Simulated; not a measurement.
## SiHF: geometry relaxation

System: SiHF.
Method: wB97X-V/def2-SVP, RKS.

Figures and captions count atoms from 1; the log counts them from 0 in places.

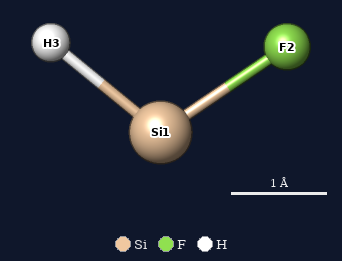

The structure as given in the input (ball-and-stick view, seen on its broad side; atoms are numbered from 1 in the order of the input).

Key numbers

- outcome: converged
- total energy: −389.667137 hartree
- basis functions: 37
- largest force: 0.001 eV/Å
- SCF solution under orbital rotations: stable
- dipole moment: 1.03 D
- hardware: 1 thread of Arm Neoverse V2, 24 GiB of memory available, shared host
- wall time: 9.6 s
- peak memory: 0.12 GiB

Input file
```yaml
crystal:
  periodic: [false, false, false]
  atoms:
    - {symbol: Si, position_ang: [0.917400, -0.594100, -0.104100]}
    - {symbol: F, position_ang: [0.640700, -1.812800, 0.909600]}
    - {symbol: H, position_ang: [2.011300, 0.226000, 0.498700]}
basis:
  gaussian:
    orbitals: def2-SVP
hamiltonian:
  xc: {name: wB97X-V}
relax: {}
```

Launch command:
```bash
dft run molecule.yaml --threads 1 --pin off --max-ram 3480MiB --events-out events.jsonl --progress --plain --runs-dir runs
```

Output
```
The last accepted step is kept in runs//last_step.txt (removed where the run ends without a failure and the disk answers)
Functional definition: wB97X-V
  name "wB97X-V"
  parameter omega = 0.3/bohr
  parameter cx = 0.167
  parameter cx1 = 0.603
  parameter cx2 = 1.194
  parameter css0 = 0.556
  parameter css1 = -0.257
  parameter cos0 = 1.219
  parameter cos1 = -1.850
  parameter b = 6.0
  parameter c = 0.01
  exchange = spin_sum(e_x_unif_sr(omega)*poly(b97_u_x, 1 - cx, cx1, cx2)) + cx*exact_x_sr(omega) + exact_x_lr(omega)
  correlation = spin_sum(e_c_pw_same_spin*poly(b97_u_same, css0, css1))
      + integral(e_c_pw_opposite_spin*poly(b97_u_opposite, cos0, cos1)) + vv10(b, c)
363 factors; integrals over basis functions are off by at most 4.9e-4 eV
138 factors; integrals over basis functions are off by at most 9.8e-7 eV
mean field evaluation 1: about -10601.8786 eV, gradient 2.8e1 eV
mean field evaluation 2: about -10601.5725 eV, gradient 3.4e1 eV
mean field evaluation 4: about -10603.2660 eV, gradient 2.9e-1 eV
mean field evaluation 8: about -10603.2677 eV, gradient 3.4e-3 eV
mean field -10603.26765770 eV, -389.6628992675 hartree, gradient 2.1e-5 eV, S^2 0.000000; 0 other end points of the search recorded, 0 dependent functions left out
the calculation of the forces begins
reference -10603.26765654 eV, -389.6628992250 hartree; 12, 12 occupied and 25, 25 virtual orbitals, 363 factors
relax step   1: F+E_penalty+E_count = -10603.26765770 eV  Δ(F+E_penalty+E_count) = +0.000e0 eV  max|allowed force component| = 1.729e0 eV/Å  Δτ_max = 0.0000 Å  (24 SCF iters, accepted)
these checks for a lower state are left out or cut short: starts, cluster_reference, orbital_swaps, neighbouring_geometries, increment
363 factors; integrals over basis functions are off by at most 4.7e-4 eV
138 factors; integrals over basis functions are off by at most 9.9e-7 eV
mean field evaluation 16: about -10603.3778 eV, gradient 1.1e-1 eV
mean field -10603.37900785 eV, -389.6669913100 hartree, gradient 1.2e-5 eV, S^2 0.000000; 0 other end points of the search recorded, 0 dependent functions left out
the calculation of the forces begins
reference -10603.37900669 eV, -389.6669912673 hartree; 12, 12 occupied and 25, 25 virtual orbitals, 363 factors
relax step   2: F+E_penalty+E_count = -10603.37900785 eV  Δ(F+E_penalty+E_count) = -1.114e-1 eV  max|allowed force component| = 2.966e-1 eV/Å  Δτ_max = 0.0932 Å  (27 SCF iters, accepted)
these checks for a lower state are left out or cut short: starts, cluster_reference, orbital_swaps, neighbouring_geometries, increment
363 factors; integrals over basis functions are off by at most 4.8e-4 eV
138 factors; integrals over basis functions are off by at most 1.0e-6 eV
mean field -10603.38279625 eV, -389.6671305313 hartree, gradient 1.6e-5 eV, S^2 0.000000; 0 other end points of the search recorded, 0 dependent functions left out
the calculation of the forces begins
reference -10603.38279509 eV, -389.6671304887 hartree; 12, 12 occupied and 25, 25 virtual orbitals, 363 factors
relax step   3: F+E_penalty+E_count = -10603.38279625 eV  Δ(F+E_penalty+E_count) = -3.788e-3 eV  max|allowed force component| = 8.842e-2 eV/Å  Δτ_max = 0.0198 Å  (24 SCF iters, accepted)
these checks for a lower state are left out or cut short: starts, cluster_reference, orbital_swaps, neighbouring_geometries, increment
363 factors; integrals over basis functions are off by at most 4.8e-4 eV
138 factors; integrals over basis functions are off by at most 1.0e-6 eV
mean field evaluation 32: about -10603.3830 eV, gradient 9.2e-5 eV
mean field -10603.38297694 eV, -389.6671371714 hartree, gradient 9.1e-6 eV, S^2 0.000000; 0 other end points of the search recorded, 0 dependent functions left out
the calculation of the forces begins
reference -10603.38297578 eV, -389.6671371289 hartree; 12, 12 occupied and 25, 25 virtual orbitals, 363 factors
relax step   4: F+E_penalty+E_count = -10603.38297694 eV  Δ(F+E_penalty+E_count) = -1.807e-4 eV  max|allowed force component| = 1.405e-2 eV/Å  Δτ_max = 0.0021 Å  (22 SCF iters, accepted)
these checks for a lower state are left out or cut short: starts, cluster_reference, orbital_swaps, neighbouring_geometries, increment
363 factors; integrals over basis functions are off by at most 4.8e-4 eV
138 factors; integrals over basis functions are off by at most 1.0e-6 eV
mean field -10603.38298235 eV, -389.6671373701 hartree, gradient 2.5e-5 eV, S^2 0.000000; 0 other end points of the search recorded, 0 dependent functions left out
the calculation of the forces begins
reference -10603.38298119 eV, -389.6671373276 hartree; 12, 12 occupied and 25, 25 virtual orbitals, 363 factors
relax step   5: F+E_penalty+E_count = -10603.38298235 eV  Δ(F+E_penalty+E_count) = -5.408e-6 eV  max|allowed force component| = 1.017e-3 eV/Å  Δτ_max = 0.0004 Å  (18 SCF iters, accepted)
```

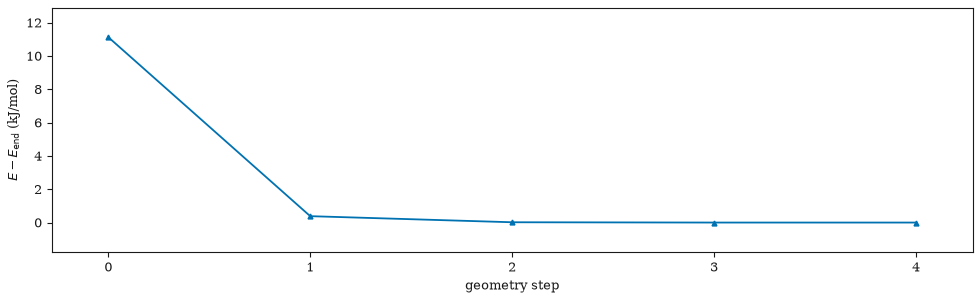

Progress of the relaxation, step by step (the first geometry is step 0 here and step 1 in the log).

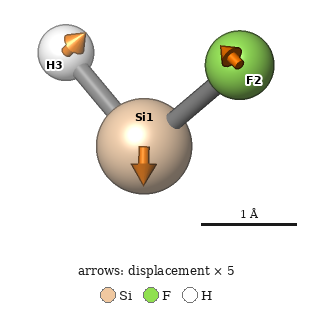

The starting structure with the displacements as orange arrows, magnified 5 times (ball-and-stick view, seen at a tilt). The two geometries are laid on each other by the best rigid fit. The energy falls by 11.1 kJ/mol in 4 geometry steps. The largest force component goes from 1.7 to 0.001 eV/Å. The largest move after the best rigid fit is that of Si1, 0.085 Å. By element the largest moves are Si 0.085 Å, H 0.073 Å, F 0.071 Å. Among the contacts that change: Si1–H3 1.494 → 1.540 Å, Si1–F2 1.609 → 1.636 Å. Among the angles that change: F2–Si1–H3 106.7° → 96.8°. (Atoms are counted from 1 in the order of the input.)

```
363 factors; integrals over basis functions are off by at most 4.8e-4 eV
138 factors; integrals over basis functions are off by at most 1.0e-6 eV
mean field -10603.38298235 eV, -389.6671373701 hartree, gradient 2.5e-5 eV, S^2 0.000000; 1 other end points of the search recorded, 0 dependent functions left out
the calculation of the forces begins
reference -10603.38298119 eV, -389.6671373276 hartree; 12, 12 occupied and 25, 25 virtual orbitals, 363 factors
Total energy: -10603.38298119 eV, -389.6671373276 hartree
Atom 0 at     0.873978    -0.584078    -0.177126 Å, force     0.000923     0.000577     0.000642 eV/Å
Atom 1 at     0.692723    -1.770473     0.934434 Å, force     0.000094     0.000177    -0.000070 eV/Å
Atom 2 at     2.002699     0.173651     0.546892 Å, force    -0.001017    -0.000753    -0.000572 eV/Å
Dipole moment:     0.057098     0.170431    -0.115712 e Å
```

Trajectory as extended XYZ (Å, eV, eV/Å), 5 frames, from step=1 to step=5
```
3
Properties=species:S:1:pos:R:3:forces:R:3 step=1 energy=-10603.26766
Si    0.9174   -0.5941   -0.1041   -0.9130   0.3782  -1.7286
F     0.6407   -1.8128    0.9096    0.3032  -0.3971   0.8872
H     2.0113    0.2260    0.4987    0.6097   0.0188   0.8414
3
Properties=species:S:1:pos:R:3:forces:R:3 step=2 energy=-10603.37901
Si    0.8692   -0.5846   -0.1833    0.0768   0.1962  -0.1174
F     0.7048   -1.7551    0.9338   -0.1144  -0.2966   0.1801
H     1.9954    0.1588    0.5537    0.0376   0.1004  -0.0626
3
Properties=species:S:1:pos:R:3:forces:R:3 step=3 energy=-10603.38280
Si    0.8747   -0.5850   -0.1750   -0.0113   0.0627  -0.0884
F     0.6920   -1.7702    0.9332   -0.0020  -0.0635   0.0704
H     2.0026    0.1743    0.5460    0.0133   0.0008   0.0180
3
Properties=species:S:1:pos:R:3:forces:R:3 step=4 energy=-10603.38298
Si    0.8740   -0.5843   -0.1769    0.0033   0.0140  -0.0115
F     0.6926   -1.7704    0.9342   -0.0006  -0.0111   0.0119
H     2.0028    0.1739    0.5468   -0.0027  -0.0029  -0.0004
3
Properties=species:S:1:pos:R:3:forces:R:3 step=5 energy=-10603.38298
Si    0.8740   -0.5841   -0.1771    0.0009   0.0006   0.0006
F     0.6927   -1.7705    0.9344    0.0001   0.0002  -0.0001
H     2.0027    0.1737    0.5469   -0.0010  -0.0008  -0.0006
```
